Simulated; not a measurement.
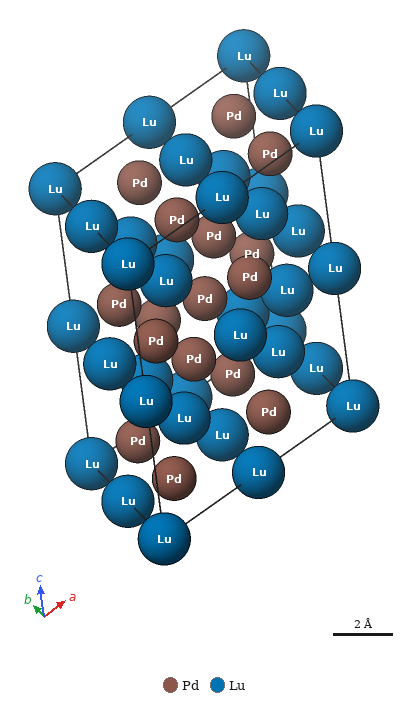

Fig. 1: The structure as given in the input (spheres-only view of the cell of the calculation, seen slightly off an axis). An atom can appear more than once, as a periodic image.

**Geometry relaxation of LuPd (part 1 of 3)**

LuPd (defect cell, 32 atoms in the cell), computed with DFT PBE, scalar-relativistic, plane waves, PAW, no spin polarisation.

It belongs to a series of runs on one base structure; here: Pd_Lu+Lu_Pd, charge +0, atoms relaxed at the host's cell.

### Input file
```yaml
crystal:
  lattice:
    - [-6.8966455545, 6.8966455545, 0.0]
    - [0.0, 6.8966455545, -6.8966455545]
    - [-6.8966455545, 0.0, -6.8966455545]
  atoms:
    - { symbol: Pd, position: [0.5037614503, 0.5008084875, 0.4934904518] }
    - { symbol: Lu, position: [0.5, 0.0, 0.5] }
    - { symbol: Lu, position: [0.0, 0.5, 0.5] }
    - { symbol: Lu, position: [0.25, 0.25, 0.25] }
    - { symbol: Lu, position: [0.0, 0.0, 0.5] }
    - { symbol: Lu, position: [0.2470733838, 0.7562575883, 0.2526223974] }
    - { symbol: Lu, position: [0.5, 0.5, 0.0] }
    - { symbol: Lu, position: [0.5, 0.0, 0.0] }
    - { symbol: Lu, position: [0.75, 0.25, 0.25] }
    - { symbol: Lu, position: [0.7549455901, 0.7458798051, 0.2547234672] }
    - { symbol: Lu, position: [0.0, 0.5, 0.0] }
    - { symbol: Lu, position: [0.25, 0.25, 0.75] }
    - { symbol: Lu, position: [0.0, 0.0, 0.0] }
    - { symbol: Lu, position: [0.2556242306, 0.7495391502, 0.7475867866] }
    - { symbol: Lu, position: [0.7557526187, 0.2449600441, 0.7507575179] }
    - { symbol: Lu, position: [0.75, 0.75, 0.75] }
    - { symbol: Lu, position: [0.8709313808, 0.3825775494, 0.3784261572] }
    - { symbol: Pd, position: [0.875, 0.875, 0.375] }
    - { symbol: Pd, position: [0.3721083357, 0.3722627671, 0.3717221305] }
    - { symbol: Pd, position: [0.625, 0.125, 0.125] }
    - { symbol: Pd, position: [0.3791796988, 0.8749889905, 0.3734122012] }
    - { symbol: Pd, position: [0.6289891932, 0.6270780804, 0.1237454403] }
    - { symbol: Pd, position: [0.875, 0.375, 0.875] }
    - { symbol: Pd, position: [0.875, 0.875, 0.875] }
    - { symbol: Pd, position: [0.125, 0.125, 0.125] }
    - { symbol: Pd, position: [0.125, 0.625, 0.125] }
    - { symbol: Pd, position: [0.3815589491, 0.3784710259, 0.8722727124] }
    - { symbol: Pd, position: [0.6206904016, 0.129524677, 0.6154964102] }
    - { symbol: Pd, position: [0.375, 0.875, 0.875] }
    - { symbol: Pd, position: [0.6240433759, 0.6219467713, 0.6297728142] }
    - { symbol: Pd, position: [0.125, 0.125, 0.625] }
    - { symbol: Pd, position: [0.1229286813, 0.6279306023, 0.6216428588] }
basis:
  ecutwfc: 420
  xc_grid: 2
kpoints:
  mp_grid: { grid: [3, 3, 3], shift: [0.0, 0.0, 0.0] }
hamiltonian:
  xc: pbe
scf:
  occupations: { method: gaussian, width: 0.05 }
output:
  forces: true
  stress: false
  eigenvalues: true
  write_density: true
  write_potential: true
  elf: true
  volumetric_format: npy
relax:
  adjacent_minimum: "off"
  f_tol: 0.03
  max_steps: 40
```

Launched with:
```bash
dft run input.yaml --threads 8 --pin off --max-ram 14336MiB --backend cpu --events-out ev --progress --plain --runs-dir out
```

### Log
```
Engine: dft, x86_64-unknown-linux-gnu
Pseudopotentials: kind: paw
Pseudopotential: Pd, paw, valence charge 18, recommended cutoff 420 eV (normal), Pd.paw
Pseudopotential: Lu, paw, valence charge 25, recommended cutoff 420 eV (normal), Lu.paw
Functional definition: PBE
  parameter kappa = 0.804
  parameter beta = 0.06672455060314922
  exchange = pbe_x(kappa = kappa, mu = beta*pi^2/3)
  correlation = pbe_c(beta = beta)
Crystal: 32 atoms, lattice volume = 656.060 Å³
Basis set: ecut = 420 eV, 12891 PW (Γ), exchange–correlation on 144×144×144 points (8 copies of the dense FFT grid, shifted against one another)
Bands: 413, of which v1, the nominal top of the filled ones, is band 344 counted from 1 (343 counted from 0)
Symmetry: 1 space group operations
Space group: P1 (ITA 1), of the structure as read, at distance tolerance 8.7e-5 Å
k-points: 14 of 27 (time reversal used)
Non-local potential: Pd, projectors of the file, l = 0: 2, l = 1: 2, l = 2: 2, l = 3: 1
Non-local potential: Lu, projectors of the file, l = 0: 3, l = 1: 2, l = 2: 2, l = 3: 3
PAW form: soft (Blöchl's): semilocal exchange-correlation on the pseudo side does not see the compensation charge
PAW one-centre angular grid: Pd, 590 points (default); XC on 64 Gauss nodes
PAW one-centre angular grid: Lu, 590 points (default); XC on 64 Gauss nodes
Initial density: superposition of atomic densities (neutral atoms: chi_scale 0, normalization atom), corrected by the library's trained network
Initial wavefunctions: pseudopotential atomic-orbital guess
Functional: x = pbe(κ = 0.804, μ = 0.2195149727645171), c = pbe(β = 0.06672455060314922)
SCF iter   1: F=—  HF=-347309.350954 eV  |F-HF|=—  |Δ(HF+E_count)|=         —  Δρ=3.98e-3  dr2=2.57e-1  ethr=1.77e-3  ⟨swp⟩=6.0  Hψ=24631  notcnv=0  defer=336
preconditioner: auto → Kerker (q_TF=auto, 2.750 Å⁻¹)  [metal: Δε(μ)=0.014 eV  Ē_g=10.986 eV  σ=0.050 eV  W_gap=0.16  n_scr=258 (ndim 8)  ℏωp=33.3 eV  f_vac=0.000  D(μ)=26.37/eV (n_scr^D=228)]
SCF iter   2: F=—  HF=-347309.331859 eV  |F-HF|=—  |Δ(HF+E_count)|=   1.91e-2  Δρ=1.95e-3  dr2=8.55e-2  ethr=3.73e-5  ⟨swp⟩=2.4  Hψ=11278  notcnv=0  defer=545
SCF iter   3: F=—  HF=-347309.330718 eV  |F-HF|=—  |Δ(HF+E_count)|=   1.14e-3  Δρ=8.91e-4  dr2=1.15e-2  ethr=1.24e-5  ⟨swp⟩=2.0  Hψ=8399  notcnv=0  defer=545
SCF iter   4: F=—  HF=-347309.324895 eV  |F-HF|=—  |Δ(HF+E_count)|=   5.82e-3  Δρ=4.52e-4  dr2=4.21e-3  ethr=1.67e-6  ⟨swp⟩=3.0  Hψ=11369  notcnv=0  defer=545
SCF iter   5: F=—  HF=-347309.324405 eV  |F-HF|=—  |Δ(HF+E_count)|=   4.90e-4  Δρ=1.45e-4  dr2=6.31e-4  ethr=6.12e-7  ⟨swp⟩=2.0  Hψ=9434  notcnv=0  defer=567
SCF iter   6: F=—  HF=-347309.324447 eV  |F-HF|=—  |Δ(HF+E_count)|=   4.17e-5  Δρ=1.54e-4  dr2=1.75e-4  ethr=9.17e-8  ⟨swp⟩=3.0  Hψ=13175  notcnv=0  defer=628
SCF iter   7: F=—  HF=-347309.324303 eV  |F-HF|=—  |Δ(HF+E_count)|=   1.44e-4  Δρ=4.98e-5  dr2=3.53e-5  ethr=2.54e-8  ⟨swp⟩=4.0  Hψ=12802  notcnv=0  defer=667
SCF iter   8: F=-347309.324292 eV  HF=-347309.324299 eV  |F-HF|=7.03e-6  |Δ(HF+E_count)|=   4.15e-6  Δρ=1.96e-5  dr2=6.06e-6  ethr=3.27e-9  ⟨swp⟩=22.3  Hψ=88253  notcnv=0
SCF 1 converged in 8 iterations: F = -347309.324292 eV  dr2 = 6.06e-6
  greatest PAW one-centre occupation: 0.999 electrons in one spin orbital (limit 2), on the Pd atom at site 0 (counted from 0), in its partial waves of l = 0
relax step   1: F+E_penalty+E_count = -347309.32429180 eV  Δ(F+E_penalty+E_count) = +0.000e0 eV  max|allowed force component| = 1.725e0 eV/Å  Δτ_max = 0.0000 Å  (8 SCF iters, dr2 threshold 2.25e-5 eV, accepted)
Initial density: handed on by an earlier stage of this run
Initial wavefunctions: those handed on with the density
iter 1 solved again at ethr=1.50e-3 eV; its pass at ethr=3.10e-3 eV (dr2=1.03e1 eV) is discarded
SCF iter   1: F=—  HF=-347311.581088 eV  |F-HF|=—  |Δ(HF+E_count)|=         —  Δρ=1.71e-2  dr2=1.03e1  ethr=1.50e-3  ⟨swp⟩=1.2  Hψ=25791  notcnv=0  defer=115
preconditioner: auto → Resta (q_TF=auto, 2.750 Å⁻¹)  ε∞=10.1  [insulator: Δε(μ)=0.067 eV  Ē_g=11.025 eV  σ=0.050 eV  W_gap=0.65  n_scr=258 (ndim 8)  ℏωp=33.3 eV  f_vac=0.000  D(μ)=12.54/eV (n_scr^D=64)  ε∞_Penn≈10.1]
SCF iter   2: F=—  HF=-347310.451839 eV  |F-HF|=—  |Δ(HF+E_count)|=    1.13e0  Δρ=6.27e-3  dr2=1.48e0  ethr=1.49e-3  ⟨swp⟩=5.3  Hψ=9732  notcnv=0  defer=210
preconditioner: auto → Kerker (q_TF=auto, 2.750 Å⁻¹)  [metal: Δε(μ)=0.007 eV  Ē_g=11.026 eV  σ=0.050 eV  W_gap=0.08  n_scr=258 (ndim 8)  ℏωp=33.3 eV  f_vac=0.000  D(μ)=21.45/eV (n_scr^D=168)]
SCF iter   3: F=—  HF=-347310.283378 eV  |F-HF|=—  |Δ(HF+E_count)|=   1.68e-1  Δρ=3.17e-3  dr2=1.07e-1  ethr=2.15e-4  ⟨swp⟩=4.2  Hψ=11484  notcnv=0  defer=866
SCF iter   4: F=—  HF=-347310.292167 eV  |F-HF|=—  |Δ(HF+E_count)|=   8.79e-3  Δρ=1.52e-3  dr2=3.41e-2  ethr=1.56e-5  ⟨swp⟩=4.4  Hψ=12866  notcnv=0  defer=866
SCF iter   5: F=—  HF=-347310.278576 eV  |F-HF|=—  |Δ(HF+E_count)|=   1.36e-2  Δρ=7.42e-4  dr2=1.54e-2  ethr=4.95e-6  ⟨swp⟩=3.0  Hψ=13464  notcnv=0  defer=867
SCF iter   6: F=—  HF=-347310.276662 eV  |F-HF|=—  |Δ(HF+E_count)|=   1.91e-3  Δρ=3.51e-4  dr2=2.33e-3  ethr=2.23e-6  ⟨swp⟩=2.5  Hψ=9769  notcnv=0  defer=867
SCF iter   7: F=—  HF=-347310.276738 eV  |F-HF|=—  |Δ(HF+E_count)|=   7.65e-5  Δρ=1.47e-4  dr2=8.02e-4  ethr=3.39e-7  ⟨swp⟩=2.6  Hψ=9393  notcnv=0  defer=867
SCF iter   8: F=—  HF=-347310.276727 eV  |F-HF|=—  |Δ(HF+E_count)|=   1.15e-5  Δρ=1.52e-4  dr2=2.41e-4  ethr=1.17e-7  ⟨swp⟩=3.0  Hψ=12346  notcnv=0  defer=867
SCF iter   9: F=—  HF=-347310.276568 eV  |F-HF|=—  |Δ(HF+E_count)|=   1.58e-4  Δρ=3.75e-5  dr2=1.70e-5  ethr=3.51e-8  ⟨swp⟩=3.0  Hψ=11626  notcnv=0  defer=867
SCF iter  10: F=-347310.276564 eV  HF=-347310.276567 eV  |F-HF|=3.62e-6  |Δ(HF+E_count)|=   9.93e-7  Δρ=1.74e-5  dr2=3.43e-6  ethr=2.46e-9  ⟨swp⟩=23.3  Hψ=91036  notcnv=0
SCF 2 converged in 10 iterations: F = -347310.276564 eV  dr2 = 3.43e-6
[... from here on the iterations of each SCF are left out, up to the last one ...]
relax step   2: F+E_penalty+E_count = -347310.27656370 eV  Δ(F+E_penalty+E_count) = -9.523e-1 eV  max|allowed force component| = 4.295e-1 eV/Å  Δτ_max = 0.1980 Å  (10 SCF iters, dr2 threshold 1.00e-4 eV, accepted)
preconditioner: auto → Kerker (q_TF=auto, 2.750 Å⁻¹)  [metal: Δε(μ)=0.046 eV  Ē_g=11.016 eV  σ=0.050 eV  W_gap=0.43  n_scr=258 (ndim 8)  ℏωp=33.3 eV  f_vac=0.000  D(μ)=22.52/eV (n_scr^D=168)]
SCF 3 converged in 11 iterations: F = -347310.667702 eV  dr2 = 1.58e-6
relax step   3: F+E_penalty+E_count = -347310.66770189 eV  Δ(F+E_penalty+E_count) = -3.911e-1 eV  max|allowed force component| = 2.929e-1 eV/Å  Δτ_max = 0.2000 Å  (11 SCF iters, dr2 threshold 1.15e-5 eV, accepted)
preconditioner: auto → Kerker (q_TF=auto, 2.750 Å⁻¹)  [metal: Δε(μ)=0.044 eV  Ē_g=11.025 eV  σ=0.050 eV  W_gap=0.43  n_scr=258 (ndim 8)  ℏωp=33.3 eV  f_vac=0.000  D(μ)=18.37/eV (n_scr^D=136)]
SCF 4 converged in 10 iterations: F = -347310.934327 eV  dr2 = 2.01e-6
relax step   4: F+E_penalty+E_count = -347310.93432728 eV  Δ(F+E_penalty+E_count) = -2.666e-1 eV  max|allowed force component| = 1.165e-1 eV/Å  Δτ_max = 0.1950 Å  (10 SCF iters, dr2 threshold 5.36e-6 eV, accepted)
preconditioner: auto → Kerker (q_TF=auto, 2.750 Å⁻¹)  [metal: Δε(μ)=0.036 eV  Ē_g=11.018 eV  σ=0.050 eV  W_gap=0.38  n_scr=258 (ndim 8)  ℏωp=33.3 eV  f_vac=0.000  D(μ)=20.06/eV (n_scr^D=136)]
SCF 5 converged in 10 iterations: F = -347310.991591 eV  dr2 = 5.26e-7
relax step   5: F+E_penalty+E_count = -347310.99159079 eV  Δ(F+E_penalty+E_count) = -5.726e-2 eV  max|allowed force component| = 1.959e-1 eV/Å  Δτ_max = 0.1192 Å  (10 SCF iters, dr2 threshold 2.15e-6 eV, accepted)
preconditioner: auto → Kerker (q_TF=auto, 2.750 Å⁻¹)  [metal: Δε(μ)=0.014 eV  Ē_g=11.018 eV  σ=0.050 eV  W_gap=0.15  n_scr=258 (ndim 8)  ℏωp=33.3 eV  f_vac=0.000  D(μ)=22.69/eV (n_scr^D=168)]
SCF 6 converged in 8 iterations: F = -347311.016266 eV  dr2 = 3.38e-6
relax step   6: F+E_penalty+E_count = -347311.01626562 eV  Δ(F+E_penalty+E_count) = -2.467e-2 eV  max|allowed force component| = 2.145e-2 eV/Å  Δτ_max = 0.0686 Å  (8 SCF iters, dr2 threshold 6.08e-6 eV, accepted)
iter 1 solved again at ethr=4.91e-10 eV; its pass at ethr=3.10e-3 eV (dr2=3.38e-6 eV) is discarded
SCF iter   1: F=—  HF=-347311.016270 eV  |F-HF|=—  |Δ(HF+E_count)|=         —  Δρ=1.56e-5  dr2=3.38e-6  ethr=4.91e-10  ⟨swp⟩=1.0  Hψ=16044  notcnv=0
preconditioner: auto → Kerker (q_TF=auto, 2.750 Å⁻¹)  [metal: Δε(μ)=0.015 eV  Ē_g=11.016 eV  σ=0.050 eV  W_gap=0.17  n_scr=258 (ndim 8)  ℏωp=33.3 eV  f_vac=0.000  D(μ)=22.86/eV (n_scr^D=168)]
SCF iter   2: F=—  HF=-347311.016269 eV  |F-HF|=—  |Δ(HF+E_count)|=   1.29e-6  Δρ=1.49e-5  dr2=2.24e-6  ethr=4.91e-10  ⟨swp⟩=3.0  Hψ=10324  notcnv=0
SCF iter   3: F=—  HF=-347311.016269 eV  |F-HF|=—  |Δ(HF+E_count)|=   1.96e-7  Δρ=1.14e-5  dr2=1.18e-6  ethr=3.25e-10  ⟨swp⟩=3.0  Hψ=10351  notcnv=0
SCF iter   4: F=—  HF=-347311.016269 eV  |F-HF|=—  |Δ(HF+E_count)|=   2.84e-7  Δρ=2.17e-6  dr2=7.29e-8  ethr=1.72e-10  ⟨swp⟩=3.0  Hψ=11512  notcnv=0
iter 5 did not close the SCF: its close was put off for the readings that it lacked (scf_convergence_deferred on its scf_iter line)
SCF iter   5: F=-347311.016269 eV  HF=-347311.016269 eV  |F-HF|=6.14e-8  |Δ(HF+E_count)|=   9.42e-8  Δρ=2.07e-6  dr2=8.00e-8  ethr=1.06e-11  ⟨swp⟩=3.0  Hψ=12458  notcnv=0
SCF iter   6: F=—  HF=-347311.016269 eV  |F-HF|=—  |Δ(HF+E_count)|=   2.32e-8  Δρ=1.88e-6  dr2=2.35e-8  ethr=1.06e-11  ⟨swp⟩=11.8  Hψ=59895  notcnv=0
SCF iter   7: F=-347311.016269 eV  HF=-347311.016269 eV  |F-HF|=5.24e-10  |Δ(HF+E_count)|=   3.09e-8  Δρ=3.90e-7  dr2=8.31e-10  ethr=3.41e-12  ⟨swp⟩=11.3  Hψ=49968  notcnv=0
SCF 7 converged in 7 iterations: F = -347311.016269 eV  dr2 = 8.31e-10
relax step   7: F+E_penalty+E_count = -347311.01626882 eV  Δ(F+E_penalty+E_count) = -3.206e-6 eV  max|allowed force component| = 2.137e-2 eV/Å  Δτ_max = 0.0000 Å  (7 SCF iters, accepted)
```

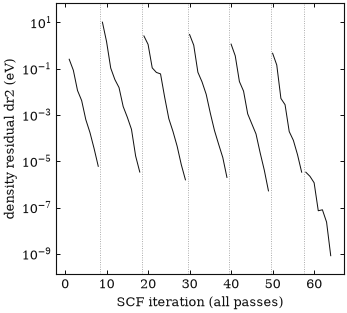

Fig. 2: Convergence of the self-consistent field: density residual dr2 against the SCF iteration. The dotted lines part the SCF passes of the relaxation: geometry steps, rejected trials and re-solves on a re-selected basis. The 7 passes take 7 to 11 iterations each, 64 in all.

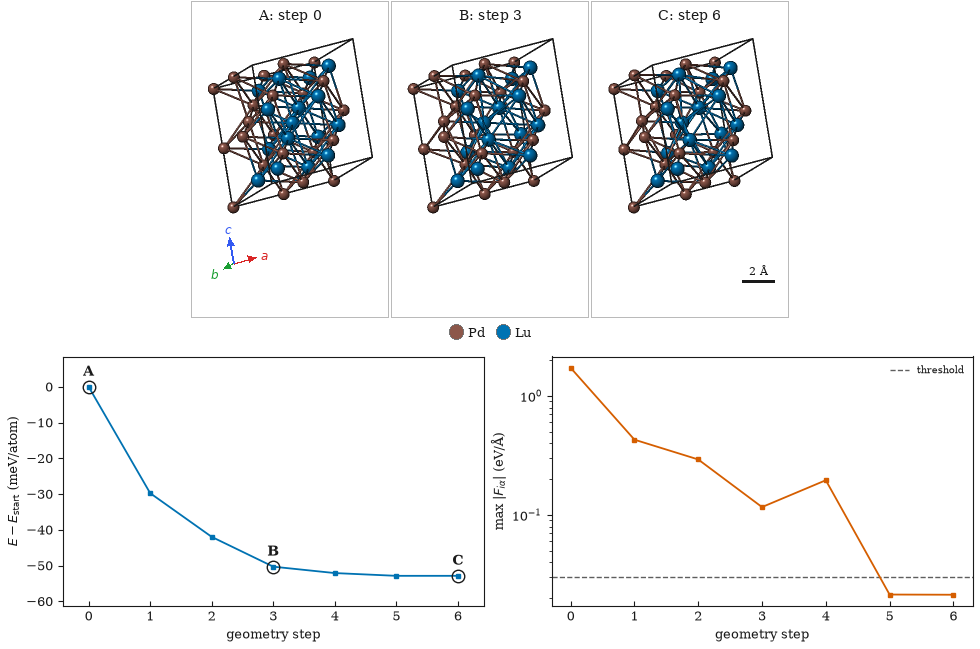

Fig. 3: Frames of the relaxation (ball-and-stick view of the cell of the calculation (origin shifted), seen at an oblique angle) above the curves, on which the letters mark them (the first geometry is step 0 here and step 1 in the log).

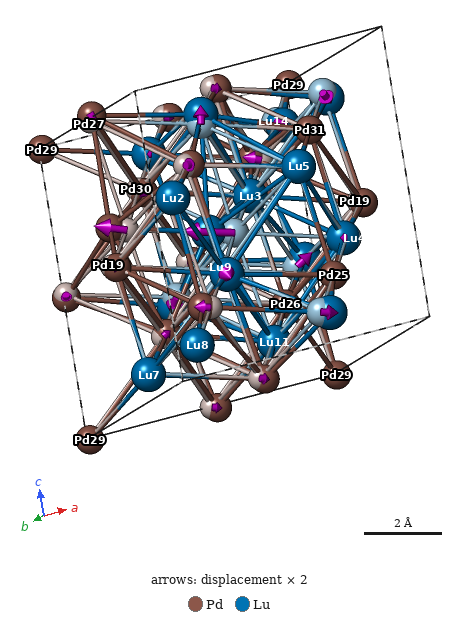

Fig. 4: Start (faint) and end (solid) with the displacements as pink arrows, magnified 2 times (ball-and-stick view of the cell of the calculation (origin shifted), seen at an oblique angle). The largest move is that of Lu17, 0.73 Å. By element the largest moves are Lu 0.73 Å, Pd 0.46 Å. The cell stays as it was. Among the contacts that change: Lu4–Lu17 3.020 → 3.649 Å, Lu17–Pd28 3.474 → 2.947 Å, Pd1–Lu12 3.480 → 2.960 Å, Pd1–Lu14 3.468 → 2.961 Å. Over 6 geometry steps the energy falls by 52.9 meV per atom. Largest force component: 1.7 eV/Å at the start, 0.021 eV/Å at the end. (Atoms are counted from 1 in the order of the input.)

Run time: the PBE relaxation behind this (32 atoms in its input) took 11 min of wall time on 8 threads of Intel Xeon 6975P-C (Granite Rapids), with a peak memory of 9.8 GiB. The machine was shared, so the time is rough. The program was a development build.
